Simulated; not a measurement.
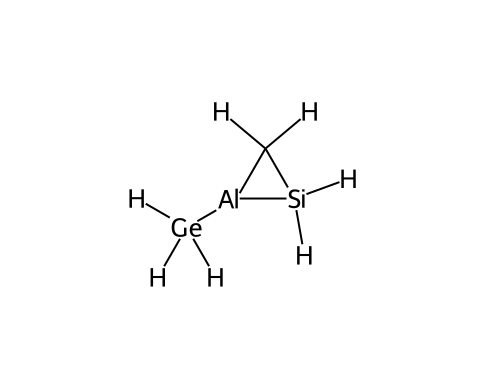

A structural formula.

Question: Write the SMILES.

Answer: [GeH3][Al]1[CH2][SiH2]1

Question: What is the molecular formula?

Answer: CH7AlGeSi.

More results for the same structure follow; atom numbers are the same in all pictures, views and colours differ. Computed geometry: PBE0-D4/def2-TZVP optimisation. No frequency run is at hand to confirm it as a minimum.

## Shape

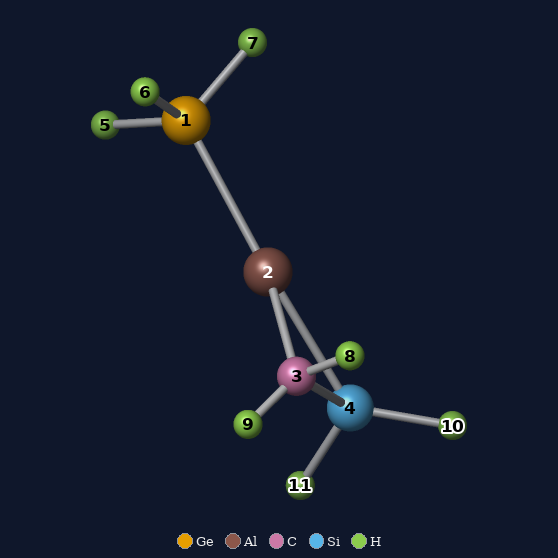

The atoms are numbered. No frequency run is at hand to confirm it as a minimum.

Give the bond lengths.

```tsv
bond	length (Å)
Ge1–Al2	2.471
Ge1–H5	1.540
Ge1–H6	1.539
Ge1–H7	1.540
Al2–C3	1.959
Al2–Si4	2.335
C3–Si4	1.917
C3–H8	1.097
C3–H9	1.089
Si4–H10	1.488
Si4–H11	1.489
```

## Electronic properties

No frequency run is at hand to confirm it as a minimum. Level of theory: RKS ωB97X-V/def2-TZVPP.

Computed properties:

- HOMO energy (Kohn–Sham orbital): −8.08 eV
- LUMO energy (Kohn–Sham orbital): −0.18 eV
- HOMO–LUMO gap: 7.90 eV

## Dipole moment

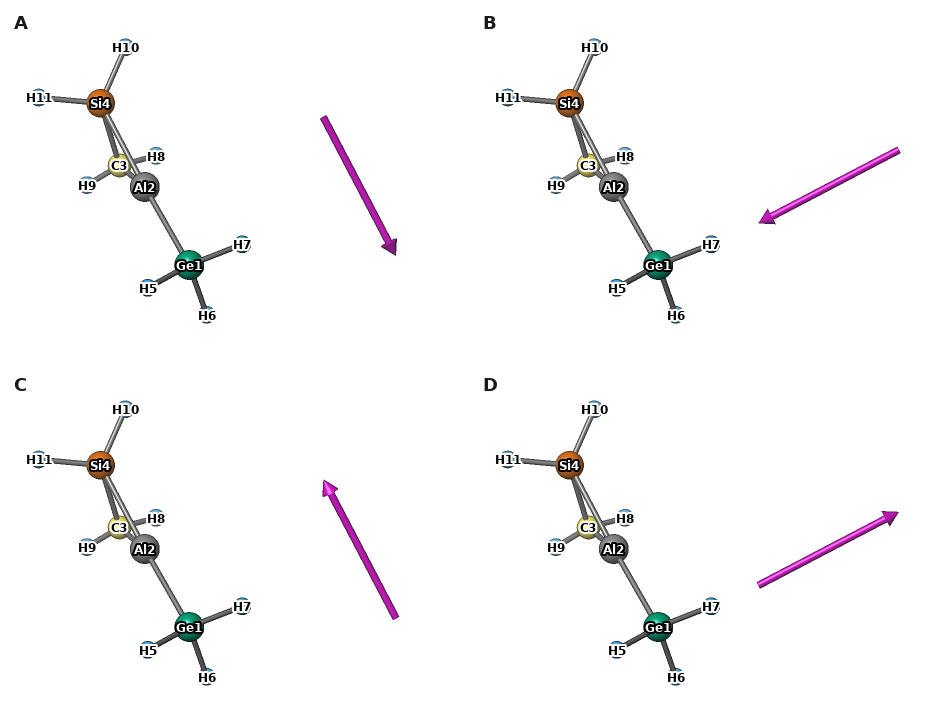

The same molecule four times, each with an arrow. No frequency run is at hand to confirm it as a minimum. Method: RKS r2SCAN-D4/def2-TZVPP.

Question: Which arrow points along the dipole moment, from the negative to the positive end?

Answer: A. The dipole moment is 1.02 D; it points from the side of H10, H11 to the side of H6 (the outermost atoms at the two ends).

## Charges

The questions are on Mulliken charges. No frequency run is at hand to confirm it as a minimum. Method: RKS ωB97M-V/def2-TZVPP.

Question: Which atom carries the highest charge (most positive or least negative)?

Answer: Al2 (0.33 e).

Question: And the lowest?

Answer: C3 (−0.46 e).

List the Mulliken charges.

```
atom  value (e)
 Ge1      −0.19
 Al2       0.33
  C3      −0.46
 Si4       0.09
  H5       0.02
  H6       0.02
  H7       0.02
  H8       0.11
  H9       0.11
 H10      −0.03
 H11      −0.03
```

Mulliken values depend strongly on the basis set and can even reverse the polarity of a bond.

Wall time of the runs with 11 atoms in the input: r2SCAN-D4/def2-TZVPP single point, 6 s; wB97X-V/def2-TZVPP single point, 12 s; wB97M-V/def2-TZVPP single point, 17 s; PBE0-D4/def2-TZVP relaxation, 66 s. They ran on 4 threads of Arm Neoverse V1. Launch command: `dft run in.yaml --threads 4 --pin off --events-out ev --progress --plain --max-ram 10444MiB`. Each time covers all that its run computed. The hosts were shared, so the times are rough. The program was a development build.
